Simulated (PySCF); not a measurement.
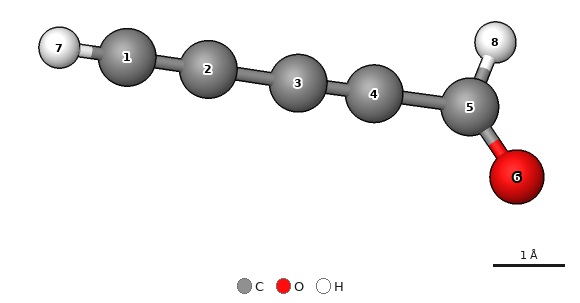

This is the input geometry for a relaxation of C5H2O. Style: ball-and-stick. Shown at a tilt.

The start comes from GFN2-xTB. Its atoms were then displaced at random by about 0.01 Å.

All numbers below come from PySCF, PBE0-D3(BJ)/def2-SVP geometry optimisation, gas phase.

```xyz
8

C     2.8268    0.5918    0.4202
C     1.6347    0.3585    0.2411
C     0.3108    0.0779    0.0368
C    -0.8104   -0.1764   -0.1209
C    -2.2212   -0.4902   -0.3176
O    -2.8556   -0.2839   -1.3138
H     3.8302    0.8369    0.5657
H    -2.6602   -0.9338    0.5915
```

Q: What does the optimiser find from here?

A: H8 moves most after the best rigid fit: 0.060 Å. By element the largest moves are H 0.060 Å, C 0.036 Å, O 0.010 Å. Some distances before and after: C3–C4 1.160 → 1.222 Å, C1–H7 1.043 → 1.075 Å, C5–H8 1.103 → 1.117 Å, C4–C5 1.459 → 1.446 Å. Among the angles between lasting bonds that change: C4–C5–H8 111.1° → 114.1°, C2–C1–H7 177.3° → 180.0°. Over 8 geometry steps the energy falls by 0.260 eV.

Step by step:

```
step  E − E(0), eV
   0        0.0000
   1       -0.2157
   2       -0.2410
   3       -0.2315
   4       -0.2584
   5       -0.2600
   6       -0.2601
   7       -0.2604
   8       -0.2605
```

Final geometry:

```xyz
8

C     2.8390    0.6147    0.4177
C     1.6623    0.3604    0.2418
C     0.3398    0.0752    0.0433
C    -0.8407   -0.1798   -0.1400
C    -2.2425   -0.4925   -0.3077
O    -2.8640   -0.2852   -1.3187
H     3.8789    0.8390    0.5733
H    -2.7178   -0.9509    0.5932
```

The end point in the same view:

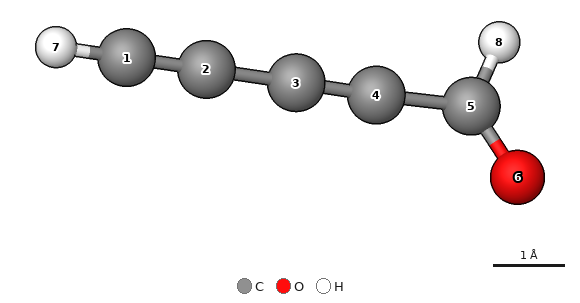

Timing: the PBE0-D3(BJ)/def2-SVP geometry optimisation behind this (8 atoms in its input) took 22 s of wall time on one thread of Arm Neoverse V2, with a peak memory of 0.37 GiB. The host was shared with other jobs.
